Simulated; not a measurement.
**Run report: BeSe, geometry relaxation (part 1 of 2)**

The run: geometry relaxation of BeSe (slab, 4 atoms in the cell). Method and program: DFT PBE+D3(BJ), scalar-relativistic, plane waves, PAW, no spin polarisation.

The input holds or restrains some coordinates. Forces given for the steps count only the free coordinates. Figures and captions count atoms from 1; the log counts them from 0 in places.

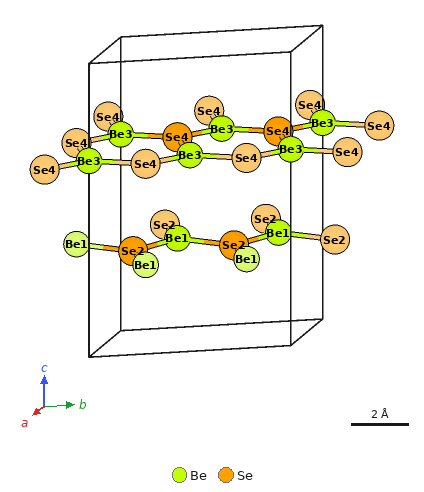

The structure as given in the input (ball-and-stick view of the 1 × 2 repeat of the cell, with the vacuum cut short, seen slightly off an axis; neighbours outside the cell are drawn fainter; atoms are numbered from 1 in the order of the input). An atom can appear more than once, as a periodic image. Near neighbours in the periodic cell (some may lie outside the picture): Be has 3 Se at 2.11 Å; Se has 3 Be at 2.11 Å.

**The input**
```yaml
crystal:
  lattice:
    - [3.6515732013, 0.0, 0.0]
    - [-1.8257866006, 3.1623551561, 0.0]
    - [0.0, 0.0, 17.5014665848]
  atoms:
    - { symbol: Be, position: [0.3333333333, 0.6666666667, 0.2614529145] }
    - { symbol: Se, position: [0.6666666667, 0.3333333333, 0.2571213091] }
    - { symbol: Be, position: [1.0, 1.0, 0.4693646856] }
    - { symbol: Se, position: [1.3333333333, 0.6666666667, 0.4736930667] }
basis:
  ecutwfc: 420
kpoints:
  mp_grid: { grid: [9, 9, 1] }
hamiltonian:
  xc: pbe
  dispersion: d3bj
scf:
  occupations: { method: gaussian, width: 0.05 }
output:
  forces: true
  eigenvalues: true
relax:
  adjacent_minimum: "off"
  f_tol: 0.003
  max_steps: 20
  constraints: [{ site: 1 }, { sites: [0, 2, 3], fix: xy }]
efield:
  axis: 3
  dipole_correction: true
  ramp_width: 0.04
```

Run on 1 thread of AMD EPYC (Zen 3), 16 GiB of memory available, shared host.

Run as:
```bash
dft run input.yaml --threads 1 --pin off --max-ram 3072MiB --backend cpu --events-out ev --progress --plain --runs-dir out
```

**The program's output**
```
Engine: dft, x86_64-unknown-linux-gnu
Pseudopotentials: kind: paw
Pseudopotential: Be, paw, valence charge 2, recommended cutoff 420 eV (normal), Be.paw
Pseudopotential: Se, paw, valence charge 16, recommended cutoff 420 eV (normal), Se.paw
Functional definition: PBE
  parameter kappa = 0.804
  parameter beta = 0.06672455060314922
  exchange = pbe_x(kappa = kappa, mu = beta*pi^2/3)
  correlation = pbe_c(beta = beta)
Crystal: 4 atoms, lattice volume = 202.099 Å³
Basis set: ecut = 420 eV, 3911 PW (Γ), exchange–correlation on 50×50×240 points (8 copies of the dense FFT grid, shifted against one another)
Bands: 22, of which v1, the nominal top of the filled ones, is band 18 counted from 1 (17 counted from 0)
Symmetry: 6 space group operations
Space group: P3m1 (ITA 156), of the structure as read, at distance tolerance 5.9e-5 Å
k-points: 12 of 81 (time reversal used)
Non-local potential: Be, projectors of the file, l = 0: 2, l = 1: 2, l = 2: 1
Non-local potential: Se, projectors of the file, l = 0: 2, l = 1: 2, l = 2: 3, l = 3: 1
PAW form: soft (Blöchl's): semilocal exchange-correlation on the pseudo side does not see the compensation charge
PAW one-centre angular grid: Be, 110 points (default); XC on 64 Gauss nodes
PAW one-centre angular grid: Se, 590 points (default); XC on 64 Gauss nodes
Initial density: superposition of atomic densities (neutral atoms: chi_scale 0, normalization atom), corrected by the library's trained network
Initial wavefunctions: pseudopotential atomic-orbital guess
Functional: x = pbe(κ = 0.804, μ = 0.2195149727645171), c = pbe(β = 0.06672455060314922)
SCF iter   1: F=—  HF=-11126.719358 eV  |F-HF|=—  |Δ(HF+E_count)|=         —  Δρ=1.08e-3  dr2=8.54e-3  ethr=1.77e-3  p=-0.003 e·Å  D=-2.65e-3 V/Å  ΔV_dip=0.05 eV  dr2_dipole=1.49e-3  V_vac-E_F(+/−)=4.09/4.04 eV  ⟨swp⟩=8.6  Hψ=1456  notcnv=0
efield: sawtooth ramp at fractional position 0.8454 (placed from the atoms, in the widest stretch of the axis that holds none; the zero of the levels goes with the place), width 0.0400; the density the first Hamiltonian is built on has a dipole p = -0.003 e·Å; the dipole correction subtracts the counter field D = -2.65e-3 V/Å, which shifts the + side's vacuum level by +0.05 eV against the − side's; the planar-averaged density in the ramp window peaks in size at 9.8e-5 e/Å³
preconditioner: auto → Resta (q_TF=auto, 2.047 Å⁻¹)  ε∞=2.1  [insulator: Δε(μ)=3.706 eV  Ē_g=9.796 eV  σ=0.050 eV  W_gap=1.00  n_scr=28 (ndim 8)  ℏωp=10.4 eV  f_vac=0.567  D(μ)=0.00/eV (n_scr^D=0)  ε∞_Penn≈2.1  vacuum switching on, ρ_ref=7.0e-3 e/Å³]
SCF iter   2: F=—  HF=-11126.716639 eV  |F-HF|=—  |Δ(HF+E_count)|=   2.72e-3  Δρ=7.07e-4  dr2=2.37e-3  ethr=2.37e-5  p=0.012 e·Å  D=1.07e-2 V/Å  ΔV_dip=-0.19 eV  dr2_dipole=1.27e-6  V_vac-E_F(+/−)=4.09/4.28 eV  ⟨swp⟩=2.0  Hψ=473  notcnv=0
SCF iter   3: F=—  HF=-11126.716182 eV  |F-HF|=—  |Δ(HF+E_count)|=   4.58e-4  Δρ=2.52e-4  dr2=2.58e-4  ethr=6.59e-6  p=0.013 e·Å  D=1.12e-2 V/Å  ΔV_dip=-0.20 eV  dr2_dipole=3.42e-5  V_vac-E_F(+/−)=4.18/4.38 eV  ⟨swp⟩=2.0  Hψ=365  notcnv=0
SCF iter   4: F=—  HF=-11126.716146 eV  |F-HF|=—  |Δ(HF+E_count)|=   3.53e-5  Δρ=9.58e-5  dr2=2.70e-5  ethr=7.17e-7  p=0.015 e·Å  D=1.36e-2 V/Å  ΔV_dip=-0.24 eV  dr2_dipole=4.31e-9  V_vac-E_F(+/−)=4.20/4.43 eV  ⟨swp⟩=2.7  Hψ=459  notcnv=0
SCF iter   5: F=—  HF=-11126.716085 eV  |F-HF|=—  |Δ(HF+E_count)|=   6.10e-5  Δρ=2.46e-5  dr2=1.68e-6  ethr=7.51e-8  p=0.015 e·Å  D=1.37e-2 V/Å  ΔV_dip=-0.24 eV  dr2_dipole=4.71e-8  V_vac-E_F(+/−)=4.21/4.45 eV  ⟨swp⟩=2.0  Hψ=415  notcnv=0
iter 6 did not close the SCF: its close was put off until two iterations running show no level that it waits for move by more than its bar (scf_convergence_deferred on its scf_iter line)
SCF iter   6: F=-11126.716087 eV  HF=-11126.716087 eV  |F-HF|=3.63e-7  |Δ(HF+E_count)|=   1.05e-6  Δρ=7.43e-6  dr2=1.13e-7  ethr=6.25e-10  p=0.015 e·Å  D=1.38e-2 V/Å  ΔV_dip=-0.24 eV  dr2_dipole=7.19e-9  V_vac-E_F(+/−)=4.21/4.45 eV  ⟨swp⟩=8.3  Hψ=1353  notcnv=0
iter 7 did not close the SCF: its close was put off until two iterations running show no level that it waits for move by more than its bar (scf_convergence_deferred on its scf_iter line)
SCF iter   7: F=-11126.716087 eV  HF=-11126.716087 eV  |F-HF|=3.84e-9  |Δ(HF+E_count)|=   3.98e-7  Δρ=2.05e-6  dr2=2.82e-8  ethr=3.15e-10  p=0.015 e·Å  D=1.37e-2 V/Å  ΔV_dip=-0.24 eV  dr2_dipole=1.22e-12  V_vac-E_F(+/−)=4.21/4.45 eV  ⟨swp⟩=4.3  Hψ=1051  notcnv=0
iter 8 did not close the SCF: its close was put off until two iterations running show no level that it waits for move by more than its bar (scf_convergence_deferred on its scf_iter line)
SCF iter   8: F=-11126.716087 eV  HF=-11126.716087 eV  |F-HF|=5.89e-9  |Δ(HF+E_count)|=   6.26e-9  Δρ=5.68e-7  dr2=8.80e-10  ethr=7.83e-11  p=0.015 e·Å  D=1.37e-2 V/Å  ΔV_dip=-0.24 eV  dr2_dipole=3.38e-11  V_vac-E_F(+/−)=4.21/4.45 eV  ⟨swp⟩=2.8  Hψ=920  notcnv=0
SCF iter   9: F=-11126.716087 eV  HF=-11126.716087 eV  |F-HF|=7.86e-10  |Δ(HF+E_count)|=   5.51e-9  Δρ=2.10e-7  dr2=1.50e-10  ethr=2.45e-12  p=0.015 e·Å  D=1.37e-2 V/Å  ΔV_dip=-0.24 eV  dr2_dipole=7.09e-12  V_vac-E_F(+/−)=4.21/4.45 eV  ⟨swp⟩=1.0  Hψ=792  notcnv=0
SCF 1 converged in 9 iterations: F = -11126.716087 eV  dr2 = 1.50e-10
  greatest PAW one-centre occupation: 1.000 electrons in one spin orbital (limit 2), on the Se atom at site 1 (counted from 0), in its partial waves of l = 2
relax step   1: F+E_penalty+E_count = -11126.71608693 eV  Δ(F+E_penalty+E_count) = +0.000e0 eV  max|allowed force component| = 8.337e-2 eV/Å  Δτ_max = 0.0000 Å  (9 SCF iters, dr2 threshold 2.25e-7 eV, accepted)
Initial density: handed on by an earlier stage of this run
Initial wavefunctions: those handed on with the density
iter 1 solved again at ethr=2.43e-4 eV; its pass at ethr=3.10e-3 eV (dr2=8.75e-2 eV) is discarded
SCF iter   1: F=—  HF=-11126.736558 eV  |F-HF|=—  |Δ(HF+E_count)|=         —  Δρ=5.61e-3  dr2=8.90e-2  ethr=2.43e-4  p=0.015 e·Å  D=1.37e-2 V/Å  ΔV_dip=-0.24 eV  dr2_dipole=6.36e-3  V_vac-E_F(+/−)=4.25/4.49 eV  ⟨swp⟩=1.2  Hψ=1357  notcnv=0
efield: sawtooth ramp at fractional position 0.8454 (handed on by an earlier solve), width 0.0400; the density the first Hamiltonian is built on has a dipole p = 0.015 e·Å; the dipole correction subtracts the counter field D = 1.37e-2 V/Å, which shifts the + side's vacuum level by -0.24 eV against the − side's; the planar-averaged density in the ramp window peaks in size at 1.7e-5 e/Å³
preconditioner: auto → Resta (q_TF=auto, 2.047 Å⁻¹)  ε∞=2.1  [insulator: Δε(μ)=3.583 eV  Ē_g=9.847 eV  σ=0.050 eV  W_gap=1.00  n_scr=28 (ndim 8)  ℏωp=10.4 eV  f_vac=0.580  D(μ)=0.00/eV (n_scr^D=0)  ε∞_Penn≈2.1  vacuum switching on, ρ_ref=7.0e-3 e/Å³]
SCF iter   2: F=—  HF=-11126.728104 eV  |F-HF|=—  |Δ(HF+E_count)|=   8.45e-3  Δρ=2.64e-3  dr2=1.03e-2  ethr=2.43e-4  p=0.043 e·Å  D=3.88e-2 V/Å  ΔV_dip=-0.68 eV  dr2_dipole=6.11e-4  V_vac-E_F(+/−)=3.90/4.58 eV  ⟨swp⟩=2.8  Hψ=434  notcnv=0
SCF iter   3: F=—  HF=-11126.730546 eV  |F-HF|=—  |Δ(HF+E_count)|=   2.44e-3  Δρ=1.22e-3  dr2=2.38e-3  ethr=2.85e-5  p=0.032 e·Å  D=2.82e-2 V/Å  ΔV_dip=-0.49 eV  dr2_dipole=1.02e-7  V_vac-E_F(+/−)=4.04/4.54 eV  ⟨swp⟩=2.2  Hψ=378  notcnv=0
SCF iter   4: F=—  HF=-11126.731842 eV  |F-HF|=—  |Δ(HF+E_count)|=   1.30e-3  Δρ=1.73e-4  dr2=1.47e-4  ethr=6.62e-6  p=0.029 e·Å  D=2.61e-2 V/Å  ΔV_dip=-0.46 eV  dr2_dipole=3.57e-5  V_vac-E_F(+/−)=4.10/4.56 eV  ⟨swp⟩=2.0  Hψ=460  notcnv=0
SCF iter   5: F=—  HF=-11126.731811 eV  |F-HF|=—  |Δ(HF+E_count)|=   3.06e-5  Δρ=5.48e-5  dr2=1.79e-5  ethr=4.07e-7  p=0.027 e·Å  D=2.39e-2 V/Å  ΔV_dip=-0.42 eV  dr2_dipole=4.76e-7  V_vac-E_F(+/−)=4.13/4.54 eV  ⟨swp⟩=2.6  Hψ=422  notcnv=0
SCF iter   6: F=—  HF=-11126.731817 eV  |F-HF|=—  |Δ(HF+E_count)|=   5.56e-6  Δρ=1.47e-5  dr2=7.06e-7  ethr=4.97e-8  p=0.027 e·Å  D=2.39e-2 V/Å  ΔV_dip=-0.42 eV  dr2_dipole=4.43e-9  V_vac-E_F(+/−)=4.13/4.55 eV  ⟨swp⟩=2.0  Hψ=338  notcnv=0
SCF iter   7: F=-11126.731818 eV  HF=-11126.731818 eV  |F-HF|=1.57e-9  |Δ(HF+E_count)|=   1.00e-6  Δρ=2.59e-6  dr2=2.15e-8  ethr=1.21e-9  p=0.027 e·Å  D=2.39e-2 V/Å  ΔV_dip=-0.42 eV  dr2_dipole=4.16e-10  V_vac-E_F(+/−)=4.13/4.55 eV  ⟨swp⟩=7.4  Hψ=1135  notcnv=0
SCF 2 converged in 7 iterations: F = -11126.731818 eV  dr2 = 2.15e-8
[... from here on the iterations of each SCF are left out, up to the last one ...]
relax step   2: F+E_penalty+E_count = -11126.73181755 eV  Δ(F+E_penalty+E_count) = -1.573e-2 eV  max|allowed force component| = 8.851e-2 eV/Å  Δτ_max = 0.1905 Å  (7 SCF iters, dr2 threshold 4.34e-7 eV, accepted)
efield: sawtooth ramp at fractional position 0.8454 (handed on by an earlier solve), width 0.0400; the density the first Hamiltonian is built on has a dipole p = 0.027 e·Å; the dipole correction subtracts the counter field D = 2.39e-2 V/Å, which shifts the + side's vacuum level by -0.42 eV against the − side's; the planar-averaged density in the ramp window peaks in size at 2.8e-6 e/Å³
preconditioner: auto → Resta (q_TF=auto, 2.047 Å⁻¹)  ε∞=2.1  [insulator: Δε(μ)=3.434 eV  Ē_g=9.841 eV  σ=0.050 eV  W_gap=1.00  n_scr=28 (ndim 8)  ℏωp=10.4 eV  f_vac=0.596  D(μ)=0.00/eV (n_scr^D=0)  ε∞_Penn≈2.1  vacuum switching on, ρ_ref=7.0e-3 e/Å³]
SCF 3 converged in 7 iterations: F = -11126.750283 eV  dr2 = 1.39e-7
relax step   3: F+E_penalty+E_count = -11126.75028334 eV  Δ(F+E_penalty+E_count) = -1.847e-2 eV  max|allowed force component| = 4.154e-2 eV/Å  Δτ_max = 0.1958 Å  (7 SCF iters, dr2 threshold 4.90e-7 eV, accepted)
efield: sawtooth ramp at fractional position 0.8454 (handed on by an earlier solve), width 0.0400; the density the first Hamiltonian is built on has a dipole p = 0.070 e·Å; the dipole correction subtracts the counter field D = 6.25e-2 V/Å, which shifts the + side's vacuum level by -1.09 eV against the − side's; the planar-averaged density in the ramp window peaks in size at 1.1e-5 e/Å³
preconditioner: auto → Resta (q_TF=auto, 2.047 Å⁻¹)  ε∞=2.1  [insulator: Δε(μ)=3.059 eV  Ē_g=9.777 eV  σ=0.050 eV  W_gap=1.00  n_scr=28 (ndim 8)  ℏωp=10.4 eV  f_vac=0.601  D(μ)=0.00/eV (n_scr^D=0)  ε∞_Penn≈2.1  vacuum switching on, ρ_ref=6.9e-3 e/Å³]
SCF 4 converged in 9 iterations: F = -11126.758589 eV  dr2 = 1.97e-10
relax step   4: F+E_penalty+E_count = -11126.75858921 eV  Δ(F+E_penalty+E_count) = -8.306e-3 eV  max|allowed force component| = 3.077e-2 eV/Å  Δτ_max = 0.1949 Å  (9 SCF iters, dr2 threshold 3.80e-7 eV, accepted)
efield: sawtooth ramp at fractional position 0.8454 (handed on by an earlier solve), width 0.0400; the density the first Hamiltonian is built on has a dipole p = 0.076 e·Å; the dipole correction subtracts the counter field D = 6.85e-2 V/Å, which shifts the + side's vacuum level by -1.20 eV against the − side's; the planar-averaged density in the ramp window peaks in size at 1.6e-5 e/Å³
preconditioner: auto → Resta (q_TF=auto, 2.047 Å⁻¹)  ε∞=2.2  [insulator: Δε(μ)=2.844 eV  Ē_g=9.740 eV  σ=0.050 eV  W_gap=1.00  n_scr=28 (ndim 8)  ℏωp=10.4 eV  f_vac=0.607  D(μ)=0.00/eV (n_scr^D=0)  ε∞_Penn≈2.2  vacuum switching on, ρ_ref=6.9e-3 e/Å³]
SCF 5 converged in 7 iterations: F = -11126.766228 eV  dr2 = 7.83e-8
relax step   5: F+E_penalty+E_count = -11126.76622786 eV  Δ(F+E_penalty+E_count) = -7.639e-3 eV  max|allowed force component| = 5.411e-2 eV/Å  Δτ_max = 0.1950 Å  (7 SCF iters, dr2 threshold 2.09e-7 eV, accepted)
efield: sawtooth ramp at fractional position 0.8454 (handed on by an earlier solve), width 0.0400; the density the first Hamiltonian is built on has a dipole p = 0.076 e·Å; the dipole correction subtracts the counter field D = 6.83e-2 V/Å, which shifts the + side's vacuum level by -1.20 eV against the − side's; the planar-averaged density in the ramp window peaks in size at 4.6e-6 e/Å³
preconditioner: auto → Resta (q_TF=auto, 2.047 Å⁻¹)  ε∞=2.1  [insulator: Δε(μ)=2.561 eV  Ē_g=9.769 eV  σ=0.050 eV  W_gap=1.00  n_scr=28 (ndim 8)  ℏωp=10.4 eV  f_vac=0.616  D(μ)=0.00/eV (n_scr^D=0)  ε∞_Penn≈2.1  vacuum switching on, ρ_ref=6.9e-3 e/Å³]
SCF 6 converged in 7 iterations: F = -11126.777659 eV  dr2 = 7.53e-8
relax step   6: F+E_penalty+E_count = -11126.77765888 eV  Δ(F+E_penalty+E_count) = -1.143e-2 eV  max|allowed force component| = 1.012e-1 eV/Å  Δτ_max = 0.1951 Å  (7 SCF iters, dr2 threshold 1.61e-6 eV, accepted)
efield: sawtooth ramp at fractional position 0.8454 (handed on by an earlier solve), width 0.0400; the density the first Hamiltonian is built on has a dipole p = 0.086 e·Å; the dipole correction subtracts the counter field D = 7.73e-2 V/Å, which shifts the + side's vacuum level by -1.35 eV against the − side's; the planar-averaged density in the ramp window peaks in size at 3.1e-6 e/Å³
preconditioner: auto → Resta (q_TF=auto, 2.047 Å⁻¹)  ε∞=2.2  [insulator: Δε(μ)=2.136 eV  Ē_g=9.697 eV  σ=0.050 eV  W_gap=1.00  n_scr=28 (ndim 8)  ℏωp=10.4 eV  f_vac=0.619  D(μ)=0.00/eV (n_scr^D=0)  ε∞_Penn≈2.2  vacuum switching on, ρ_ref=6.8e-3 e/Å³]
SCF 7 converged in 6 iterations: F = -11126.789875 eV  dr2 = 1.43e-6
relax step   7: F+E_penalty+E_count = -11126.78987504 eV  Δ(F+E_penalty+E_count) = -1.222e-2 eV  max|allowed force component| = 1.633e-1 eV/Å  Δτ_max = 0.1981 Å  (6 SCF iters, dr2 threshold 1.02e-5 eV, accepted)
efield: sawtooth ramp at fractional position 0.8454 (handed on by an earlier solve), width 0.0400; the density the first Hamiltonian is built on has a dipole p = 0.074 e·Å; the dipole correction subtracts the counter field D = 6.60e-2 V/Å, which shifts the + side's vacuum level by -1.16 eV against the − side's; the planar-averaged density in the ramp window peaks in size at 9.6e-6 e/Å³
preconditioner: auto → Resta (q_TF=auto, 2.047 Å⁻¹)  ε∞=2.1  [insulator: Δε(μ)=2.265 eV  Ē_g=9.824 eV  σ=0.050 eV  W_gap=1.00  n_scr=28 (ndim 8)  ℏωp=10.4 eV  f_vac=0.624  D(μ)=0.00/eV (n_scr^D=0)  ε∞_Penn≈2.1  vacuum switching on, ρ_ref=7.0e-3 e/Å³]
SCF 8 converged in 5 iterations: F = -11126.788366 eV  dr2 = 1.97e-5
relax step   8: F+E_penalty+E_count = -11126.78836629 eV  Δ(F+E_penalty+E_count) = +1.509e-3 eV  max|allowed force component| = 1.141e-1 eV/Å  Δτ_max = 0.1100 Å  (5 SCF iters, dr2 threshold 2.67e-5 eV, rejected (line search))
efield: sawtooth ramp at fractional position 0.8454 (handed on by an earlier solve), width 0.0400; the density the first Hamiltonian is built on has a dipole p = 0.072 e·Å; the dipole correction subtracts the counter field D = 6.43e-2 V/Å, which shifts the + side's vacuum level by -1.13 eV against the − side's; the planar-averaged density in the ramp window peaks in size at 3.1e-6 e/Å³
preconditioner: auto → Resta (q_TF=auto, 2.047 Å⁻¹)  ε∞=2.1  [insulator: Δε(μ)=2.403 eV  Ē_g=9.826 eV  σ=0.050 eV  W_gap=1.00  n_scr=28 (ndim 8)  ℏωp=10.4 eV  f_vac=0.618  D(μ)=0.00/eV (n_scr^D=0)  ε∞_Penn≈2.1  vacuum switching on, ρ_ref=7.0e-3 e/Å³]
SCF 9 converged in 7 iterations: F = -11126.792506 eV  dr2 = 2.62e-8
```

Run time: the PBE+D3(BJ) relaxation behind this (4 atoms in its input) took 40 s on one thread of AMD EPYC 7R13 (Zen 3). The machine was shared with other jobs. The program was a development build.
